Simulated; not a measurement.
**Geometry relaxation of C5H11F3Si (part 2 of 2)**

C5H11F3Si; RKS PBE0-D4/def2-TZVP. The geometry: PBE-D4/def2-SVP start.

Geometry of the input (Å):
```
C  0.1468  -1.0490  -1.2440
C  0.4032  -0.3570  0.1088
C  1.8905  -0.5077  0.4821
C  -0.4629  -1.0119  1.2016
C  0.0844  1.1595  0.0061
Si -1.6390  1.6914  -0.4242
F  -2.1458  1.1538  -1.8711
F  -1.7109  3.3119  -0.4811
F  -2.7554  1.2163  0.6564
H  0.7500  -0.5870  -2.0529
H  -0.9179  -0.9875  -1.5465
H  0.4214  -2.1220  -1.1893
H  2.1126  -0.0215  1.4546
H  2.1695  -1.5782  0.5678
H  2.5464  -0.0476  -0.2857
H  -1.5447  -0.9501  0.9668
H  -0.3078  -0.5227  2.1856
H  -0.2026  -2.0841  1.3132
H  0.3240  1.6650  0.9688
H  0.7466  1.6379  -0.7503
```

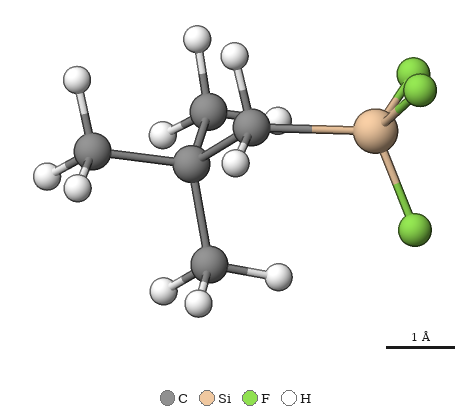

Fig. 1: The geometry at step 5 of the log (ball-and-stick view, seen at a tilt).

**Trajectory as extended XYZ, continued**
```
20
Properties=species:S:1:pos:R:3:forces:R:3 step=2 energy=-21387.94916
C     0.1512   -1.0558   -1.2341   -0.0132   0.0074  -0.0312
C     0.3948   -0.3582    0.1066    0.0226  -0.0330   0.0015
C     1.8736   -0.4997    0.4777    0.0514  -0.0004   0.0146
C    -0.4553   -1.0187    1.1947   -0.0283   0.0037   0.0263
C     0.0749    1.1497    0.0038   -0.0338   0.0423  -0.0092
Si   -1.6327    1.7028   -0.4223   -0.7906   0.2743  -0.1942
F    -2.1459    1.1872   -1.8545    0.2895   0.2926   0.8071
F    -1.6835    3.3065   -0.4737    0.0320  -0.8761   0.0285
F    -2.7468    1.2489    0.6423    0.6292   0.2574  -0.6010
H     0.7417   -0.5915   -2.0351   -0.0811  -0.0648   0.1108
H    -0.9037   -1.0174   -1.5318    0.1404  -0.0081   0.0433
H     0.4426   -2.1119   -1.1710   -0.0386   0.1485  -0.0034
H     2.0886   -0.0162    1.4397   -0.0298  -0.0635  -0.1311
H     2.1515   -1.5582    0.5628   -0.0398   0.1447  -0.0122
H     2.5186   -0.0420   -0.2838   -0.0889  -0.0597   0.1033
H    -1.5261   -0.9800    0.9602    0.1454  -0.0079   0.0273
H    -0.3081   -0.5273    2.1655   -0.0198  -0.0686  -0.1349
H    -0.1759   -2.0740    1.3066   -0.0345   0.1489  -0.0194
H     0.3155    1.6462    0.9578   -0.0293  -0.0708  -0.1213
H     0.7333    1.6189   -0.7450   -0.0827  -0.0671   0.0951
20
Properties=species:S:1:pos:R:3:forces:R:3 step=3 energy=-21387.98779
C     0.1468   -1.0471   -1.2310    0.0216  -0.0331   0.0200
C     0.3965   -0.3577    0.1070   -0.0257   0.0560  -0.0069
C     1.8717   -0.4972    0.4775   -0.0314  -0.0270  -0.0094
C    -0.4574   -1.0106    1.1898    0.0254  -0.0317  -0.0068
C     0.0737    1.1436    0.0034   -0.0125   0.0249  -0.0022
Si   -1.6274    1.6907   -0.4208   -0.0181   0.0117  -0.0038
F    -2.1290    1.1803   -1.8286   -0.0109  -0.0255  -0.0759
F    -1.6812    3.2684   -0.4724    0.0241   0.0699   0.0038
F    -2.7201    1.2407    0.6269   -0.0440  -0.0227   0.0639
H     0.7346   -0.5865   -2.0287    0.0100   0.0100  -0.0168
H    -0.9044   -1.0042   -1.5237   -0.0039  -0.0055   0.0007
H     0.4323   -2.0997   -1.1705    0.0059  -0.0260  -0.0110
H     2.0852   -0.0154    1.4349   -0.0015   0.0096   0.0167
H     2.1491   -1.5505    0.5622    0.0139  -0.0243   0.0038
H     2.5133   -0.0407   -0.2804    0.0080   0.0093  -0.0155
H    -1.5225   -0.9677    0.9524   -0.0045  -0.0060  -0.0021
H    -0.3111   -0.5225    2.1566    0.0009   0.0107   0.0191
H    -0.1840   -2.0622    1.3013    0.0004  -0.0253   0.0126
H     0.3133    1.6376    0.9532    0.0184   0.0132   0.0167
H     0.7290    1.6102   -0.7426    0.0241   0.0119  -0.0068
20
Properties=species:S:1:pos:R:3:forces:R:3 step=4 energy=-21387.98690 accepted=F
C     0.1467   -1.0503   -1.2307   -0.0018  -0.0153  -0.0018
C     0.3926   -0.3568    0.1061   -0.0100  -0.0309  -0.0026
C     1.8687   -0.4946    0.4765   -0.0294   0.0226  -0.0068
C    -0.4571   -1.0137    1.1901   -0.0028  -0.0139   0.0011
C     0.0653    1.1433    0.0014    0.0781   0.0048   0.0191
Si   -1.6317    1.6973   -0.4222    0.1592  -0.0700   0.0409
F    -2.1191    1.1827   -1.8325   -0.0904   0.0131  -0.0721
F    -1.6656    3.2750   -0.4682   -0.0536   0.0701  -0.0140
F    -2.7137    1.2418    0.6330   -0.1117   0.0159   0.0216
H     0.7328   -0.5879   -2.0290    0.0067   0.0127  -0.0157
H    -0.9046   -1.0124   -1.5242    0.0012  -0.0016   0.0013
H     0.4363   -2.1018   -1.1717    0.0104  -0.0245   0.0073
H     2.0802   -0.0108    1.4336    0.0040   0.0085   0.0129
H     2.1522   -1.5461    0.5626   -0.0081  -0.0278  -0.0017
H     2.5084   -0.0358   -0.2817    0.0100   0.0087  -0.0110
H    -1.5229   -0.9757    0.9540    0.0007  -0.0020  -0.0007
H    -0.3120   -0.5241    2.1564   -0.0018   0.0128   0.0164
H    -0.1809   -2.0642    1.3044    0.0123  -0.0241  -0.0007
H     0.3088    1.6355    0.9512    0.0095   0.0210   0.0197
H     0.7239    1.6080   -0.7428    0.0175   0.0197  -0.0133
20
Properties=species:S:1:pos:R:3:forces:R:3 step=5 energy=-21387.98890
C     0.1494   -1.0513   -1.2304   -0.0111   0.0118  -0.0068
C     0.3937   -0.3560    0.1063    0.0244  -0.0315   0.0063
C     1.8689   -0.4977    0.4766    0.0057   0.0121   0.0020
C    -0.4551   -1.0145    1.1906   -0.0120   0.0110   0.0008
C     0.0707    1.1467    0.0026    0.0038  -0.0082   0.0005
Si   -1.6311    1.6967   -0.4217   -0.0137   0.0052  -0.0033
F    -2.1317    1.1869   -1.8320    0.0013  -0.0001  -0.0045
F    -1.6777    3.2760   -0.4715    0.0066   0.0140   0.0012
F    -2.7239    1.2472    0.6286   -0.0010  -0.0002   0.0049
H     0.7356   -0.5885   -2.0292    0.0000  -0.0025   0.0000
H    -0.9019   -1.0123   -1.5239   -0.0029  -0.0078  -0.0057
H     0.4384   -2.1036   -1.1698    0.0048   0.0043   0.0059
H     2.0824   -0.0153    1.4345    0.0016  -0.0004   0.0003
H     2.1472   -1.5516    0.5616   -0.0045   0.0039  -0.0013
H     2.5108   -0.0406   -0.2815    0.0011  -0.0004   0.0004
H    -1.5207   -0.9757    0.9538   -0.0051  -0.0075   0.0035
H    -0.3108   -0.5243    2.1574   -0.0004  -0.0023   0.0000
H    -0.1785   -2.0658    1.3037    0.0067   0.0040  -0.0027
H     0.3137    1.6403    0.9528   -0.0023  -0.0029  -0.0015
H     0.7290    1.6127   -0.7422   -0.0030  -0.0027   0.0001
20
Properties=species:S:1:pos:R:3:forces:R:3 step=6 energy=-21387.98904
C     0.1492   -1.0544   -1.2301    0.0003  -0.0003  -0.0015
C     0.3933   -0.3586    0.1062   -0.0038   0.0127  -0.0009
C     1.8688   -0.4951    0.4767    0.0028  -0.0022   0.0006
C    -0.4551   -1.0177    1.1904   -0.0007  -0.0001   0.0012
C     0.0694    1.1440    0.0022   -0.0427   0.0171  -0.0103
Si   -1.6323    1.7022   -0.4221    0.0430  -0.0276   0.0113
F    -2.1334    1.1951   -1.8331   -0.0040   0.0024  -0.0042
F    -1.6712    3.2818   -0.4697    0.0021   0.0039   0.0005
F    -2.7256    1.2548    0.6285   -0.0054   0.0024   0.0019
H     0.7329   -0.5905   -2.0300    0.0005  -0.0018   0.0007
H    -0.9027   -1.0203   -1.5226   -0.0008  -0.0007   0.0001
H     0.4424   -2.1055   -1.1679    0.0029   0.0012  -0.0031
H     2.0808   -0.0112    1.4341   -0.0004  -0.0022   0.0015
H     2.1503   -1.5480    0.5624    0.0009   0.0005  -0.0001
H     2.5092   -0.0361   -0.2816    0.0000  -0.0026  -0.0014
H    -1.5208   -0.9845    0.9526   -0.0004   0.0001  -0.0005
H    -0.3137   -0.5263    2.1570    0.0002  -0.0013  -0.0007
H    -0.1735   -2.0677    1.3041    0.0012   0.0008   0.0042
H     0.3128    1.6377    0.9520    0.0013  -0.0013   0.0030
H     0.7276    1.6098   -0.7427    0.0028  -0.0010  -0.0023
20
Properties=species:S:1:pos:R:3:forces:R:3 step=7 energy=-21387.98911
C     0.1495   -1.0540   -1.2306   -0.0010  -0.0011  -0.0002
C     0.3929   -0.3582    0.1061   -0.0001   0.0022   0.0002
C     1.8685   -0.4955    0.4766    0.0014   0.0000   0.0005
C    -0.4552   -1.0171    1.1907   -0.0008  -0.0014  -0.0004
C     0.0684    1.1442    0.0020   -0.0041   0.0017  -0.0015
Si   -1.6318    1.7013   -0.4218    0.0067  -0.0067   0.0018
F    -2.1337    1.1952   -1.8330   -0.0009   0.0011   0.0007
F    -1.6698    3.2811   -0.4691    0.0009   0.0017   0.0002
F    -2.7258    1.2549    0.6287   -0.0005   0.0011  -0.0011
H     0.7327   -0.5891   -2.0303   -0.0003   0.0005   0.0006
H    -0.9024   -1.0215   -1.5232    0.0001  -0.0001   0.0009
H     0.4447   -2.1045   -1.1691    0.0006  -0.0001  -0.0006
H     2.0809   -0.0123    1.4343   -0.0004  -0.0002  -0.0008
H     2.1491   -1.5487    0.5620   -0.0003   0.0002  -0.0001
H     2.5093   -0.0374   -0.2818   -0.0007  -0.0001   0.0005
H    -1.5210   -0.9851    0.9528    0.0005  -0.0003  -0.0007
H    -0.3144   -0.5245    2.1568   -0.0001   0.0005  -0.0007
H    -0.1725   -2.0665    1.3063    0.0002   0.0001   0.0009
H     0.3121    1.6375    0.9520   -0.0005   0.0006  -0.0006
H     0.7270    1.6097   -0.7430   -0.0008   0.0006   0.0002
20
Properties=species:S:1:pos:R:3:forces:R:3 step=8 energy=-21387.98912
C     0.1494   -1.0543   -1.2305    0.0007   0.0007  -0.0007
C     0.3929   -0.3584    0.1061    0.0003  -0.0004  -0.0001
C     1.8685   -0.4954    0.4766   -0.0002  -0.0009   0.0000
C    -0.4553   -1.0174    1.1906    0.0002   0.0010   0.0009
C     0.0683    1.1440    0.0018    0.0007  -0.0017   0.0003
Si   -1.6315    1.7014   -0.4216   -0.0014   0.0000  -0.0002
F    -2.1339    1.1959   -1.8329   -0.0003  -0.0003   0.0000
F    -1.6685    3.2813   -0.4688    0.0005   0.0008   0.0001
F    -2.7258    1.2557    0.6288   -0.0002  -0.0003  -0.0001
H     0.7317   -0.5885   -2.0304   -0.0003   0.0000  -0.0006
H    -0.9027   -1.0228   -1.5225   -0.0001   0.0000   0.0003
H     0.4459   -2.1045   -1.1695    0.0000   0.0001   0.0001
H     2.0807   -0.0122    1.4343    0.0000   0.0002   0.0000
H     2.1492   -1.5485    0.5620    0.0001   0.0000   0.0000
H     2.5092   -0.0372   -0.2818    0.0000   0.0002   0.0001
H    -1.5209   -0.9866    0.9518    0.0000  -0.0001  -0.0003
H    -0.3156   -0.5238    2.1563   -0.0006   0.0000   0.0004
H    -0.1717   -2.0664    1.3073    0.0002   0.0002  -0.0002
H     0.3119    1.6375    0.9518    0.0001   0.0003   0.0000
H     0.7266    1.6097   -0.7431    0.0001   0.0000   0.0000
```

**Results in brief**

| quantity | value |
| --- | --- |
| outcome | converged |
| total energy | −21387.9892 eV |
| mean-field energy | −21387.5325 eV |
| dispersion energy | −0.4567 eV |
| SCF solution under orbital rotations | stable |
| largest force (length of the vector) at the end | 0.002 eV/Å |
| dipole moment | 2.69 D |
| hardware | 4 CPU threads and a GPU, shared host |
| wall time | 18 s (CPU time 22 s) |
| peak memory | 1 GiB |

Hardware used: one NVIDIA H100 GPU, with 4 threads of AMD EPYC 7R13. The machine and GPU were shared, and the program was a development build.
